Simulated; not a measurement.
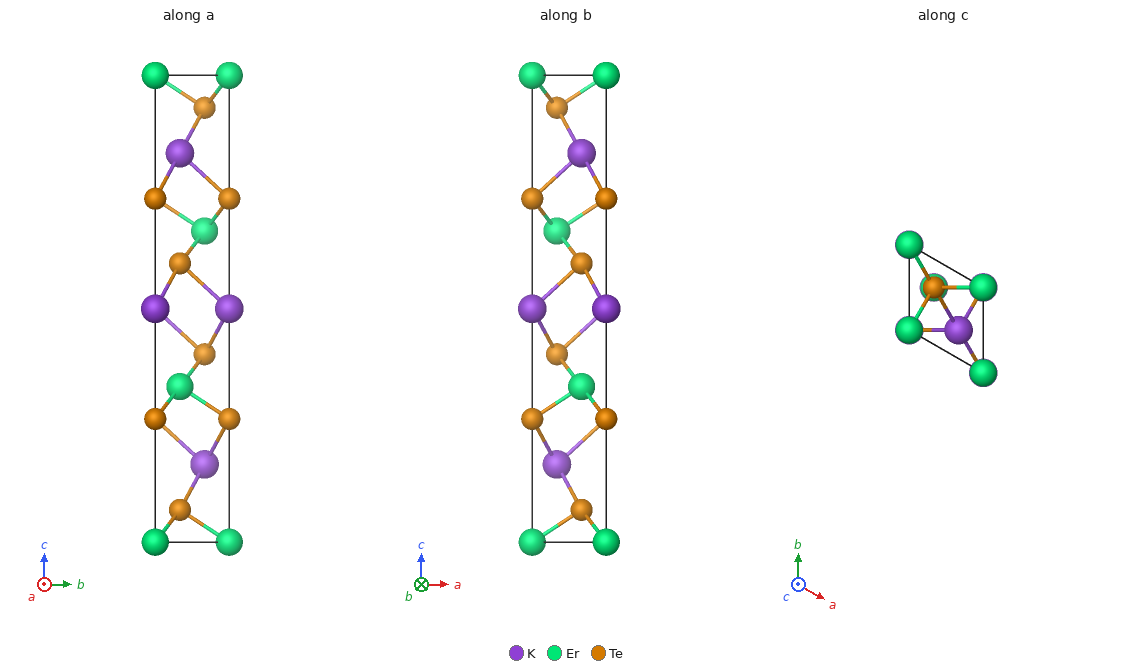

Structure drawing (ball-and-stick), viewed along the a axis, along the b axis and along the c axis. Thin lines show the conventional unit cell, with boundary atoms drawn in all their periodic places.

The composition is KErTe2.

Q: To which structure type does it belong?

A: Α-NaFeO₂ type.

Q: What extended units do the bonds make?

A: With all bonds counted the structure is a three-dimensional framework. Leaving out the bonds to K, what remains is ErTe2 layers parallel to (001).

The cell started as a structure type known for this compound. The cell was then strained or its atoms displaced on purpose. It was set up as input for a calculation with the program.

The PBEsol fixed-volume relaxation behind this (4 atoms in its input) was stopped at its time limit after 44 s of wall time on 4 threads (processor not recorded). The program was a development build.
